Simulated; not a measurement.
# 1T-MgBr₂ 6 layers: electron bands in an electric field

1T-MgBr₂ 6 layers; a = 3.821 Å in the plane. A PBE calculation by the program (a plane-wave cutoff of 420 eV and 12 × 12 × 1 k-points). The field stands at right angles to the layer. Each panel has its zero at its own valence-band top.

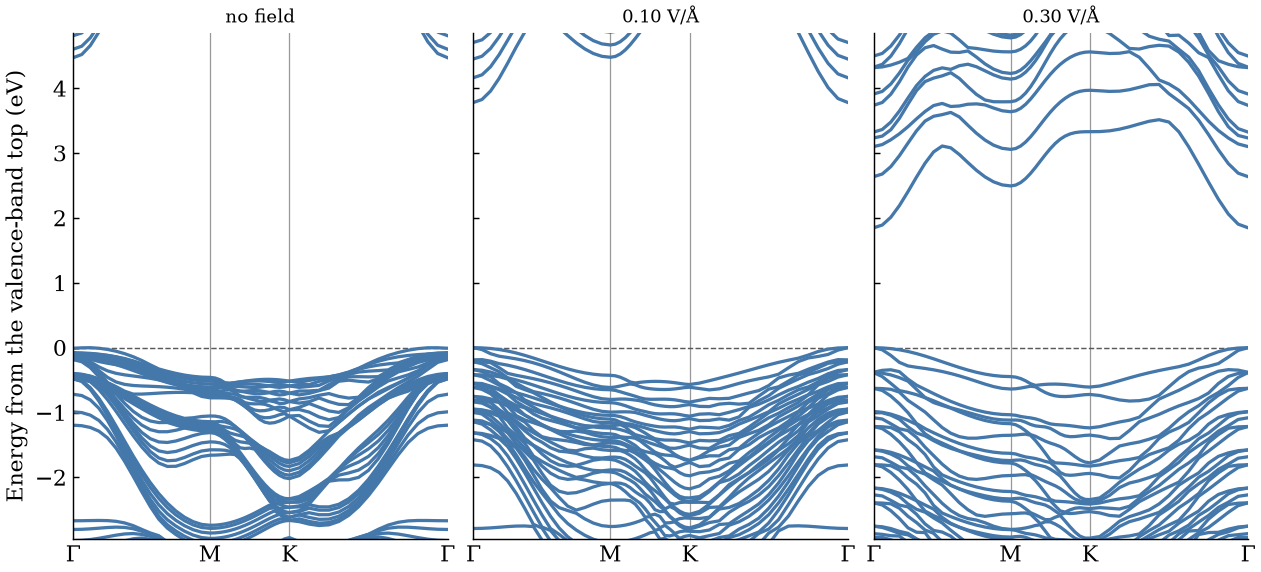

```
   field  gap on the path (eV)  smallest vertical gap (eV)                                     valence top  conduction bottom
no field                  4.47                        4.48  between Γ and M (about 13 % of the way from Γ)                  Γ
0.10 V/Å                  3.78                        3.78                                               Γ                  Γ
0.30 V/Å                  1.85                        1.85                                               Γ                  Γ
```

The gap on this path is largest with no field, 4.47 eV, and smallest with 0.30 V/Å, 1.85 eV. PBE as a rule gives too small a gap, so the measured one is probably larger. Spin–orbit coupling isn't included.

What the underlying runs cost (PBE-D3(BJ), MgBr2, 18 atoms, k-mesh 12×12×1, cutoff 420 eV), all on 4 threads of Arm Neoverse V1, shared host:

| run | runs | wall time |
| --- | --- | --- |
| SCF, bands and DOS | 1 | 1.8 min |
| SCF and bands | 2 | 1.8 to 2 min each |
